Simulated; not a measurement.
**Run report: CH6FSn, molecular dynamics (part 3 of 4)**

Continued. System: CH6FSn, multiplicity 2. Method: UHF/def2-SVP. It belongs to a series of runs on one base structure; here: dynamics from the highest image of the converged band.

Geometry of the input (Å):
```
H  -0.2186  -0.1222  -0.1490
Sn 0.8211  1.4206  0.0731
C  -0.9560  -1.5351  -0.1427
F  -0.2851  -2.2562  0.7513
H  2.4828  1.0070  0.0485
H  0.5104  2.5489  -1.1807
H  0.4483  2.1516  1.5773
H  -1.9674  -1.3080  0.1775
H  -0.8353  -1.9064  -1.1552
```

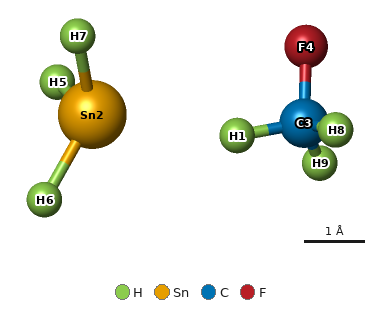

Figure 1. The geometry at step 67 of the log (ball-and-stick view, seen at a tilt; atoms are numbered from 1 in the order of the input).

Trajectory as extended XYZ, continued:
```
9
Properties=species:S:1:pos:R:3:forces:R:3 step=12 time_fs=6.0 energy=-9630.22224 temperature=40.8
H    -0.2341   -0.1493   -0.1915   -0.0889  -0.0885   0.1242
Sn    0.8222    1.4207    0.0737   -0.5716   0.1821   0.1423
C    -0.9706   -1.5397   -0.1543    1.4037  -0.2626  -0.2618
F    -0.2795   -2.2574    0.7619   -0.7026   0.5075  -0.5910
H     2.4486    0.9908   -0.0387    0.3929  -0.0646   0.1126
H     0.4992    2.5957   -1.1256   -0.0275   0.0247  -0.1413
H     0.4133    2.1820    1.5769    0.1820  -0.2428  -0.1708
H    -1.9697   -1.2771    0.1479   -0.2806  -0.1745   0.1429
H    -0.7990   -1.9086   -1.1786   -0.3073   0.1188   0.6428
9
Properties=species:S:1:pos:R:3:forces:R:3 step=17 time_fs=8.5 energy=-9630.23127 temperature=50.8
H    -0.2474   -0.1669   -0.1989   -0.2220  -0.3432   0.1228
Sn    0.8222    1.4209    0.0740   -0.1020   0.0937  -0.2614
C    -0.9693   -1.5417   -0.1563    1.4752   0.0245  -0.3377
F    -0.2803   -2.2556    0.7636   -0.6928   0.4686  -0.5891
H     2.4758    0.9764   -0.0657   -0.0740   0.0709   0.1620
H     0.4915    2.6192   -1.1163    0.0161  -0.0979  -0.0574
H     0.4148    2.1724    1.5584    0.1497  -0.1365   0.1084
H    -1.9722   -1.2845    0.1403   -0.2634  -0.1892   0.1555
H    -0.8026   -1.9163   -1.1810   -0.2868   0.1090   0.6968
9
Properties=species:S:1:pos:R:3:forces:R:3 step=21 time_fs=10.5 energy=-9630.26394 temperature=87.1
H    -0.2677   -0.1958   -0.1996   -0.4929  -0.8543   0.0820
Sn    0.8221    1.4211    0.0743    0.2767   0.0878  -0.5649
C    -0.9630   -1.5432   -0.1590    0.7695   1.0834   0.7281
F    -0.2825   -2.2531    0.7636   -0.5300   0.3025  -0.4658
H     2.4960    0.9675   -0.0804   -0.3723   0.1546   0.1877
H     0.4859    2.6341   -1.1116    0.0469  -0.1784   0.0060
H     0.4224    2.1586    1.5474    0.1023  -0.0220   0.3521
H    -1.9847   -1.2987    0.1406    0.2656  -0.2835  -0.0096
H    -0.8176   -1.9185   -1.1552   -0.0658  -0.2901  -0.3158
9
Properties=species:S:1:pos:R:3:forces:R:3 step=25 time_fs=12.5 energy=-9630.39843 temperature=237.7
H    -0.3079   -0.2593   -0.1973   -1.1342  -2.0304  -0.0024
Sn    0.8222    1.4213    0.0743    0.5817   0.3431  -0.6373
C    -0.9541   -1.5411   -0.1595    0.6804   2.4800   1.0781
F    -0.2858   -2.2499    0.7627   -0.2627  -0.0023  -0.2033
H     2.5027    0.9643   -0.0881   -0.4578   0.1711   0.1872
H     0.4820    2.6425   -1.1068    0.0584  -0.1926   0.0295
H     0.4341    2.1437    1.5495    0.0727   0.0413   0.4630
H    -1.9883   -1.3233    0.1408    0.4228  -0.2826  -0.0930
H    -0.8354   -1.9314   -1.1399    0.0387  -0.5276  -0.8219
9
Properties=species:S:1:pos:R:3:forces:R:3 step=29 time_fs=14.5 energy=-9631.02250 temperature=924.8
H    -0.3923   -0.4020   -0.1952   -1.7276  -3.1402  -0.1174
Sn    0.8224    1.4217    0.0742    0.7800   0.9116  -0.4021
C    -0.9427   -1.5311   -0.1570    1.0725   3.1098  -0.2705
F    -0.2896   -2.2469    0.7614    0.1300  -0.4544   0.2559
H     2.4925    0.9674   -0.0887   -0.3124   0.1080   0.1571
H     0.4803    2.6437   -1.1010    0.0484  -0.1298   0.0066
H     0.4486    2.1302    1.5687    0.0763   0.0092   0.3580
H    -1.9776   -1.3586    0.1378    0.0006  -0.2170  -0.0508
H    -0.8525   -1.9626   -1.1513   -0.0679  -0.1973   0.0632
9
Properties=species:S:1:pos:R:3:forces:R:3 step=33 time_fs=16.5 energy=-9631.14019 temperature=1029.6
H    -0.5287   -0.6372   -0.1980    2.4645   5.4457  -0.4677
Sn    0.8228    1.4223    0.0739    0.4453   1.0050  -0.0423
C    -0.9291   -1.5134   -0.1552   -3.1937  -5.8944  -1.1656
F    -0.2932   -2.2447    0.7607    0.5870  -0.6485   0.6614
H     2.4709    0.9745   -0.0833   -0.0072  -0.0038   0.1028
H     0.4804    2.6400   -1.0950    0.0160  -0.0491  -0.0348
H     0.4662    2.1168    1.6010    0.0986  -0.0908   0.0777
H    -1.9667   -1.4021    0.1328   -0.3622  -0.0855  -0.0166
H    -0.8718   -2.0008   -1.1607   -0.0482   0.3214   0.8853
9
Properties=species:S:1:pos:R:3:forces:R:3 step=38 time_fs=19.0 energy=-9631.29435 temperature=1197.7
H    -0.5550   -0.6030   -0.2304    1.6271   3.6466  -0.3454
Sn    0.8236    1.4235    0.0735    0.0624   1.1062   0.4324
C    -0.9278   -1.5210   -0.1575   -2.9703  -4.4006  -0.8421
F    -0.2959   -2.2436    0.7616    0.9372  -0.4790   0.8070
H     2.4451    0.9826   -0.0714    0.4071  -0.1340   0.0272
H     0.4813    2.6331   -1.0895   -0.0195   0.0687  -0.0838
H     0.4934    2.0949    1.6442    0.1110  -0.1767  -0.2650
H    -1.9709   -1.4596    0.1259   -0.3735   0.1813   0.0485
H    -0.8968   -2.0327   -1.1303    0.2186   0.1875   0.2213
9
Properties=species:S:1:pos:R:3:forces:R:3 step=42 time_fs=21.0 energy=-9630.92388 temperature=817.1
H    -0.4780   -0.3582   -0.2741   -1.3999  -3.7356   0.3085
Sn    0.8242    1.4249    0.0734   -0.0074   1.0637   0.6038
C    -0.9397   -1.5479   -0.1620   -0.4513   3.0335  -0.0233
F    -0.2960   -2.2439    0.7641    0.9162  -0.2174   0.6580
H     2.4402    0.9839   -0.0604    0.4988  -0.1684  -0.0180
H     0.4812    2.6302   -1.0885   -0.0208   0.1288  -0.0805
H     0.5199    2.0701    1.6687    0.0824  -0.1723  -0.3922
H    -1.9892   -1.4984    0.1220   -0.0943   0.4358   0.0898
H    -0.9080   -2.0501   -1.0957    0.4764  -0.3681  -1.1461
9
Properties=species:S:1:pos:R:3:forces:R:3 step=46 time_fs=23.0 energy=-9630.39443 temperature=232.6
H    -0.4452   -0.2345   -0.3073   -0.9887  -3.0616   0.4426
Sn    0.8249    1.4267    0.0734   -0.0683   0.5578   0.4117
C    -0.9536   -1.5671   -0.1669   -0.6706   2.1188   0.1523
F    -0.2943   -2.2446    0.7679    0.6847   0.1236   0.3671
H     2.4535    0.9790   -0.0500    0.2759  -0.1250  -0.0462
H     0.4805    2.6319   -1.0904    0.0037   0.1212  -0.0171
H     0.5493    2.0389    1.6787    0.0111  -0.1123  -0.3470
H    -2.0109   -1.5211    0.1212    0.2579   0.5272   0.0189
H    -0.9017   -2.0791   -1.0998    0.4942  -0.1497  -0.9825
9
Properties=species:S:1:pos:R:3:forces:R:3 step=50 time_fs=25.0 energy=-9630.38102 temperature=217.0
H    -0.4518   -0.2307   -0.3238   -0.9152  -2.8739   0.4886
Sn    0.8255    1.4286    0.0736    0.2624   0.2703   0.1016
C    -0.9695   -1.5793   -0.1715    0.0330   1.2065  -0.8828
F    -0.2912   -2.2450    0.7724    0.3138   0.3722   0.0476
H     2.4769    0.9694   -0.0414   -0.0728  -0.0279  -0.0691
H     0.4799    2.6382   -1.0929    0.0326   0.0775   0.0621
H     0.5792    2.0037    1.6760   -0.0785   0.0149  -0.1202
H    -2.0239   -1.5243    0.1210    0.2642   0.3771  -0.0608
H    -0.8776   -2.1120   -1.1376    0.1606   0.5833   0.4329
9
Properties=species:S:1:pos:R:3:forces:R:3 step=54 time_fs=27.0 energy=-9630.75795 temperature=635.5
H    -0.4957   -0.3407   -0.3218   -1.4716  -3.7598   0.4584
Sn    0.8262    1.4306    0.0738    0.8430   0.3461  -0.1445
C    -0.9849   -1.5873   -0.1789    1.4811   1.8969  -1.3169
F    -0.2875   -2.2448    0.7771   -0.0830   0.4480  -0.2129
H     2.4977    0.9588   -0.0355   -0.3394   0.0670  -0.0921
H     0.4805    2.6474   -1.0931    0.0489   0.0358   0.1204
H     0.6060    1.9690    1.6689   -0.1579   0.1661   0.1884
H    -2.0277   -1.5136    0.1188   -0.0382   0.0553  -0.1007
H    -0.8477   -2.1246   -1.1613   -0.2828   0.7445   1.1000
9
Properties=species:S:1:pos:R:3:forces:R:3 step=58 time_fs=29.0 energy=-9631.54338 temperature=1481.1
H    -0.5913   -0.5840   -0.3031   -0.2305  -0.3585   0.0460
Sn    0.8272    1.4327    0.0740    1.0732   0.3375  -0.3053
C    -0.9961   -1.5896   -0.1901    0.8756  -0.4524  -0.1326
F    -0.2839   -2.2436    0.7813   -0.3432   0.3466  -0.3033
H     2.5061    0.9506   -0.0331   -0.4435   0.1062  -0.1159
H     0.4830    2.6581   -1.0888    0.0559   0.0137   0.1551
H     0.6269    1.9406    1.6687   -0.2077   0.2520   0.3730
H    -2.0327   -1.5009    0.1125   -0.2395  -0.3299  -0.1595
H    -0.8281   -2.1111   -1.1470   -0.5403   0.0849   0.4425
9
Properties=species:S:1:pos:R:3:forces:R:3 step=63 time_fs=31.5 energy=-9630.60104 temperature=464.3
H    -0.6702   -0.7791   -0.2897    4.4603  11.1998  -1.0903
Sn    0.8289    1.4355    0.0741    0.8287   0.2212  -0.1713
C    -1.0107   -1.6048   -0.2027   -3.6754 -10.3089   2.8635
F    -0.2804   -2.2412    0.7857   -0.6147   0.2534  -0.4589
H     2.4937    0.9457   -0.0364   -0.3091   0.0654  -0.1423
H     0.4890    2.6723   -1.0751    0.0456   0.0270   0.1525
H     0.6420    1.9181    1.6872   -0.2097   0.2214   0.2379
H    -2.0499   -1.5032    0.0960   -0.1486  -0.5670  -0.1590
H    -0.8309   -2.0958   -1.1146   -0.3770  -1.1124  -1.2321
9
Properties=species:S:1:pos:R:3:forces:R:3 step=67 time_fs=33.5 energy=-9631.42538 temperature=1361.2
H    -0.5884   -0.5664   -0.3157   -1.2432  -2.2655   0.0692
Sn    0.8305    1.4378    0.0741    0.5697   0.4028   0.2004
C    -1.0317   -1.6454   -0.2042    2.0975   2.8997   1.2633
F    -0.2791   -2.2387    0.7882   -0.8893   0.1458  -0.6476
H     2.4704    0.9446   -0.0451   -0.0157  -0.0182  -0.1539
H     0.4958    2.6849   -1.0576    0.0319   0.0907   0.1089
H     0.6451    1.9097    1.7123   -0.1658   0.1395  -0.0552
H    -2.0709   -1.5283    0.0765   -0.1660  -0.5119   0.0698
H    -0.8501   -2.1244   -1.1315   -0.2190  -0.8829  -0.8549
9
Properties=species:S:1:pos:R:3:forces:R:3 step=71 time_fs=35.5 energy=-9630.64848 temperature=513.8
H    -0.5360   -0.3988   -0.3422   -1.6938  -3.6669   0.2450
Sn    0.8324    1.4403    0.0742    0.0596   0.2941   0.4821
C    -1.0475   -1.6804   -0.2018    2.5732   3.2057  -0.5616
F    -0.2795   -2.2358    0.7894   -1.0511   0.2224  -0.8570
H     2.4466    0.9428   -0.0597    0.2856  -0.1134  -0.1583
H     0.5038    2.7008   -1.0360    0.0087   0.1309   0.0628
H     0.6418    1.9066    1.7354   -0.1153   0.0465  -0.3381
H    -2.0973   -1.5726    0.0595    0.1178  -0.2996   0.2494
H    -0.8782   -2.1841   -1.1768   -0.1846   0.1803   0.8757
9
Properties=species:S:1:pos:R:3:forces:R:3 step=75 time_fs=37.5 energy=-9630.43286 temperature=275.7
H    -0.5474   -0.3687   -0.3597   -1.4986  -3.4923   0.2737
Sn    0.8342    1.4428    0.0744   -0.2311   0.2379   0.5937
C    -1.0552   -1.7051   -0.2009    1.8398   2.6488  -1.3160
F    -0.2820   -2.2325    0.7889   -0.9182   0.1379  -0.7790
H     2.4332    0.9368   -0.0802    0.4270  -0.1616  -0.1441
H     0.5121    2.7217   -1.0119   -0.0053   0.1451   0.0251
H     0.6342    1.9053    1.7460   -0.0676  -0.0149  -0.4611
H    -2.1189   -1.6285    0.0517    0.4522  -0.1294   0.3081
H    -0.9128   -2.2390   -1.1922    0.0018   0.6285   1.4995
9
Properties=species:S:1:pos:R:3:forces:R:3 step=79 time_fs=39.5 energy=-9630.95796 temperature=855.5
H    -0.6180   -0.4758   -0.3669   -1.7416  -4.0722   0.2158
Sn    0.8360    1.4455    0.0748    0.0043   0.4470   0.5349
C    -1.0570   -1.7208   -0.2039    1.1803   3.5938  -0.8149
F    -0.2863   -2.2290    0.7868   -0.5032  -0.1589  -0.3871
H     2.4353    0.9249   -0.1062    0.3181  -0.1208  -0.0995
H     0.5203    2.7481   -0.9869    0.0037   0.1320   0.0050
H     0.6239    1.9037    1.7397   -0.0281  -0.0243  -0.3649
H    -2.1243   -1.6894    0.0554    0.4786  -0.0084   0.2938
H    -0.9470   -2.2725   -1.1549    0.2879   0.2120   0.6168
9
Properties=species:S:1:pos:R:3:forces:R:3 step=83 time_fs=41.5 energy=-9631.71582 temperature=1667.4
H    -0.7495   -0.7244   -0.3671    0.0247   0.8439  -0.4614
Sn    0.8378    1.4482    0.0753    0.2609   0.3851   0.1843
C    -1.0554   -1.7261   -0.2092   -1.0911  -0.3318   0.9276
F    -0.2916   -2.2258    0.7840    0.1406  -0.3412   0.1715
H     2.4491    0.9085   -0.1359    0.0209  -0.0127  -0.0270
H     0.5287    2.7793   -0.9615    0.0248   0.0557   0.0183
H     0.6125    1.9012    1.7199   -0.0120   0.0000  -0.0997
H    -2.1124   -1.7508    0.0703    0.1465   0.0832   0.2323
H    -0.9704   -2.2996   -1.0964    0.4846  -0.6823  -0.9458
9
Properties=species:S:1:pos:R:3:forces:R:3 step=88 time_fs=44.0 energy=-9631.04309 temperature=939.1
H    -0.8811   -0.8663   -0.4158    2.3411   9.5002  -2.0975
Sn    0.8402    1.4519    0.0761    0.5003   0.2188  -0.3681
C    -1.0607   -1.7449   -0.2100   -3.3110  -9.3963   2.2060
F    -0.2977   -2.2225    0.7810    0.8392   0.0271   0.5497
H     2.4660    0.8879   -0.1741   -0.3289   0.1211   0.0738
H     0.5407    2.8208   -0.9286    0.0535  -0.0701   0.0443
H     0.5975    1.8983    1.6915   -0.0094   0.0441   0.3058
H    -2.0920   -1.8231    0.1009   -0.4750   0.0883   0.1592
H    -0.9748   -2.3668   -1.0692    0.3903  -0.5332  -0.8732
9
Properties=species:S:1:pos:R:3:forces:R:3 step=92 time_fs=46.0 energy=-9631.49978 temperature=1446.2
H    -0.8958   -0.6362   -0.5267   -0.1710  -3.2287   1.0333
Sn    0.8423    1.4548    0.0766    0.5857   0.2660  -0.5891
C    -1.0762   -1.7885   -0.2043   -0.7205   2.0884  -2.0752
F    -0.3008   -2.2200    0.7798    1.1494   0.1986   0.7047
H     2.4669    0.8762   -0.2018   -0.4190   0.1664   0.1360
H     0.5524    2.8514   -0.9006    0.0750  -0.1211   0.0446
H     0.5852    1.8977    1.6804    0.0112   0.0440   0.4798
H    -2.0933   -1.8767    0.1322   -0.6715   0.1595   0.0295
H    -0.9614   -2.4427   -1.0841    0.1606   0.4269   0.2363
9
Properties=species:S:1:pos:R:3:forces:R:3 step=96 time_fs=48.0 energy=-9630.65353 temperature=520.4
H    -0.9104   -0.4949   -0.6066   -0.4093  -4.7716   1.5677
Sn    0.8446    1.4579    0.0769    0.3715   0.3177  -0.5102
C    -1.0946   -1.8281   -0.2042   -0.6939   2.7950  -2.6166
F    -0.3016   -2.2170    0.7800    1.0803   0.3759   0.5562
H     2.4523    0.8705   -0.2245   -0.3122   0.1302   0.1596
H     0.5670    2.8775   -0.8709    0.0765  -0.1306   0.0202
H     0.5734    1.8985    1.6867    0.0614  -0.0255   0.3816
H    -2.1177   -1.9239    0.1638   -0.0681   0.3039  -0.3648
H    -0.9420   -2.5035   -1.0918   -0.1062   1.0050   0.8063
9
Properties=species:S:1:pos:R:3:forces:R:3 step=100 time_fs=50.0 energy=-9630.72873 temperature=603.1
H    -0.9404   -0.5332   -0.6275   -0.4553  -4.7694   1.6056
Sn    0.8469    1.4611    0.0771    0.0269   0.4616  -0.1564
C    -1.1152   -1.8587   -0.2121   -0.6819   3.1621  -1.6188
F    -0.3003   -2.2133    0.7812    0.7722   0.4719   0.3038
H     2.4263    0.8696   -0.2411   -0.0356   0.0242   0.1392
H     0.5844    2.8988   -0.8405    0.0586  -0.0936  -0.0269
H     0.5640    1.8982    1.7071    0.1323  -0.1301   0.0953
H    -2.1450   -1.9602    0.1816    0.4436   0.2535  -0.6702
H    -0.9263   -2.5288   -1.0718   -0.2609   0.6198   0.3283
9
Properties=species:S:1:pos:R:3:forces:R:3 step=104 time_fs=52.0 energy=-9631.63165 temperature=1590.1
H    -0.9873   -0.7498   -0.5883   -0.2625  -2.8558   1.0635
Sn    0.8493    1.4644    0.0772   -0.3385   0.5965   0.2417
C    -1.1379   -1.8793   -0.2250   -0.3024   2.6167   0.1116
F    -0.2974   -2.2086    0.7831    0.3764   0.4629   0.0880
H     2.3991    0.8695   -0.2525    0.2889  -0.1098   0.0905
H     0.6040    2.9165   -0.8112    0.0313  -0.0327  -0.0801
H     0.5596    1.8930    1.7312    0.1910  -0.2199  -0.1970
H    -2.1575   -1.9874    0.1750    0.2482  -0.0091  -0.5943
H    -0.9200   -2.5327   -1.0413   -0.2323  -0.4488  -0.7239
9
Properties=species:S:1:pos:R:3:forces:R:3 step=108 time_fs=54.0 energy=-9630.99844 temperature=895.6
H    -1.0389   -1.0386   -0.5201    1.6276  10.5241  -3.1583
Sn    0.8516    1.4680    0.0774   -0.5827   0.5840   0.4556
C    -1.1618   -1.8947   -0.2370   -0.9183 -10.0158   4.3595
F    -0.2937   -2.2030    0.7852   -0.1235   0.4551  -0.2102
H     2.3825    0.8654   -0.2604    0.4701  -0.1954   0.0525
H     0.6249    2.9330   -0.7849    0.0069   0.0167  -0.1191
H     0.5624    1.8796    1.7481    0.2117  -0.2613  -0.3543
H    -2.1621   -2.0150    0.1468   -0.4276  -0.2746  -0.1762
H    -0.9228   -2.5516   -1.0354   -0.2643  -0.8327  -0.8496
9
Properties=species:S:1:pos:R:3:forces:R:3 step=113 time_fs=56.5 energy=-9631.84297 temperature=1809.4
H    -1.0321   -0.9431   -0.5715   -0.1239   0.4766  -0.1172
Sn    0.8542    1.4726    0.0778   -0.4103   0.4739   0.3623
C    -1.1941   -1.9503   -0.2357    2.1027  -0.3302   0.0711
F    -0.2897   -2.1948    0.7871   -0.8642   0.1592  -0.6023
H     2.3858    0.8502   -0.2673    0.3312  -0.1463   0.0681
H     0.6514    2.9545   -0.7584    0.0080   0.0419  -0.1232
H     0.5771    1.8490    1.7511    0.1812  -0.2253  -0.2688
H    -2.1932   -2.0642    0.1048   -0.8788  -0.3470   0.4078
H    -0.9412   -2.6139   -1.0664   -0.3459  -0.1029   0.2021
9
Properties=species:S:1:pos:R:3:forces:R:3 step=117 time_fs=58.5 energy=-9631.07450 temperature=983.8
H    -1.0154   -0.7463   -0.6493   -1.0172  -4.4889   1.3468
Sn    0.8561    1.4765    0.0783   -0.0483   0.3012   0.0318
C    -1.2144   -2.0044   -0.2313    2.2608   4.0353  -1.5104
F    -0.2883   -2.1878    0.7873   -1.4485  -0.0495  -1.0317
H     2.4028    0.8318   -0.2699    0.0218  -0.0161   0.1110
H     0.6730    2.9733   -0.7424    0.0230   0.0094  -0.0881
H     0.5967    1.8148    1.7419    0.1175  -0.1481  -0.0139
H    -2.2500   -2.1174    0.0854    0.2821  -0.0590   0.3622
H    -0.9701   -2.6708   -1.0866   -0.1911   0.4158   0.7924
9
Properties=species:S:1:pos:R:3:forces:R:3 step=121 time_fs=60.5 energy=-9630.63536 temperature=500.6
H    -1.0353   -0.7103   -0.6789   -1.0221  -4.8593   1.4038
Sn    0.8580    1.4805    0.0788    0.2832   0.1251  -0.3471
C    -1.2277   -2.0463   -0.2312    1.1135   4.5303  -1.0366
F    -0.2899   -2.1809    0.7855   -1.6786  -0.2441  -1.2322
H     2.4207    0.8127   -0.2683   -0.2665   0.1101   0.1361
H     0.6954    2.9924   -0.7297    0.0340  -0.0553  -0.0324
H     0.6207    1.7749    1.7324    0.0406  -0.0632   0.2770
H    -2.2966   -2.1730    0.0798    1.3476   0.1725   0.2449
H    -1.0057   -2.7138   -1.0789    0.1482   0.2840   0.5867
```

The run behind this (9 atoms in its input) took 3.7 min on 2 threads of Intel Xeon at 2.6 GHz (Ice Lake), with a peak memory of 0.22 GiB. Command: `dft run input.yaml --threads 2 --pin off --max-ram 3072MiB --backend cpu --events-out ev --progress --plain --runs-dir out`. The host was shared, and the program was a development build.
